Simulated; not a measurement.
**GaOs: a trial structure relaxed**

Where does GaOs go from the start given, hexagonal BN type (P6_3/mmc, No. 194)?

Method: DFT PBE, scalar-relativistic, plane waves, PAW.

### Step 1. Starting point

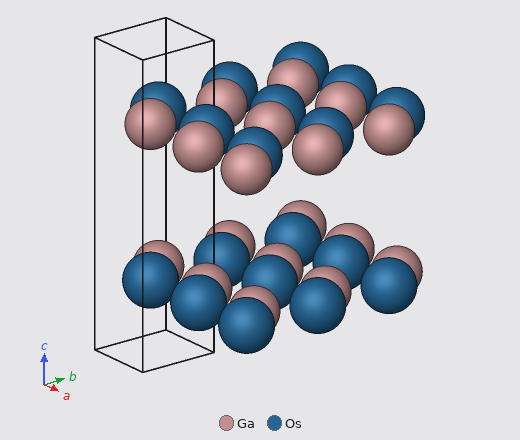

Start, viewed slightly off an axis; gallium pink, osmium blue. 3×3×1 cells are drawn.

As a file:

```
Ga Os
1.0
     3.29740    0.00000    0.00000
    -1.64870    2.85563    0.00000
     0.00000    0.00000    8.77185
Ga Os
2 2
Direct
  0.33333 0.66667 0.25000
  0.66667 0.33333 0.75000
  0.33333 0.66667 0.75000
  0.66667 0.33333 0.25000
```

### Step 2. A first look at the start

Contents of input.yaml:

```yaml
crystal:
  lattice:
    - [3.2973997385, 0.0, 0.0]
    - [-1.6486998693, 2.85563194, 0.0]
    - [0.0, 0.0, 8.771849803]
  atoms:
    - { symbol: Ga, position: [0.3333333333, 0.6666666667, 0.25] }
    - { symbol: Ga, position: [0.6666666667, 0.3333333333, 0.75] }
    - { symbol: Os, position: [0.3333333333, 0.6666666667, 0.75] }
    - { symbol: Os, position: [0.6666666667, 0.3333333333, 0.25] }
basis:
  ecutwfc: 420
kpoints:
  mp_grid: { grid: [6, 6, 2] }
hamiltonian:
  xc: pbe
scf:
  occupations: { method: gaussian, width: 0.1 }
  lower_state_search: "off"
output:
  forces: true
  stress: true
  eigenvalues: true
```

On the command line:

```sh
$ dft run input.yaml --threads 1 --pin off --max-ram 2560MiB --backend cpu --events-out ev --progress --plain --runs-dir out
```

What it wrote (excerpt; [...] marks lines left out):

```text
Warning: RAYON_NUM_THREADS=1 ignored (pool sized by the plan → 1); use --threads N
[...]
Pseudopotentials: kind: paw
Pseudopotential: Ga, paw, valence charge 13, recommended cutoff 420 eV (normal), Ga.paw
Pseudopotential: Os, paw, valence charge 16, recommended cutoff 420 eV (normal), Os.paw
Functional definition: PBE
[...]
Crystal: 4 atoms, lattice volume = 82.597 Å³
Basis set: ecut = 420 eV, 1649 PW (Γ), exchange–correlation on 48×48×120 points (8 copies of the dense FFT grid, shifted against one another)
Bands: 35, of which v1, the nominal top of the filled ones, is band 29 counted from 1 (28 counted from 0)
Symmetry: 24 space group operations
Space group: P63/mmc (ITA 194), of the structure as read, at distance tolerance 4.4e-5 Å
[...]
SCF converged after 10 iterations
Free energy (F): -30307.920374 eV
[...]
E sigma→0 (E₀):  -30307.881513 eV
Entropy (-TS):   -0.077722 eV (-19.430 meV/atom)
Fermi energy:    10.767442 eV
[...]
--- Forces (eV/Å), atoms counted from 1 ---
  atom   1  Ga    -0.00000000    -0.00000000     0.00000000
  atom   2  Ga     0.00000000     0.00000000     0.00000000
  atom   3  Os     0.00000000    -0.00000000     0.00000000
  atom   4  Os     0.00000000     0.00000000     0.00000000
[...]
--- Stress (GPa, compression-positive) ---
      185.841718      -0.000000       0.000000
       -0.000000     185.841718       0.000000
        0.000000       0.000000      -4.121916
  P = ⅓ Tr σ = 122.5205 GPa (1225.205 kbar)
--- Band table (eV; the first three rows and the last of 14) ---
[...]
```

Run time: 3.2 s. Hardware: 1 thread of Arm Neoverse V1, shared host; peak memory 0.35 GiB.

The probe gives pressure 122.5 GPa, largest force 0.00 eV/Å, gap on this mesh none (metal). With stress or forces this large, a rough relaxation on a coarse mesh goes ahead of the careful one.

(Continued in part 2 of 3.)
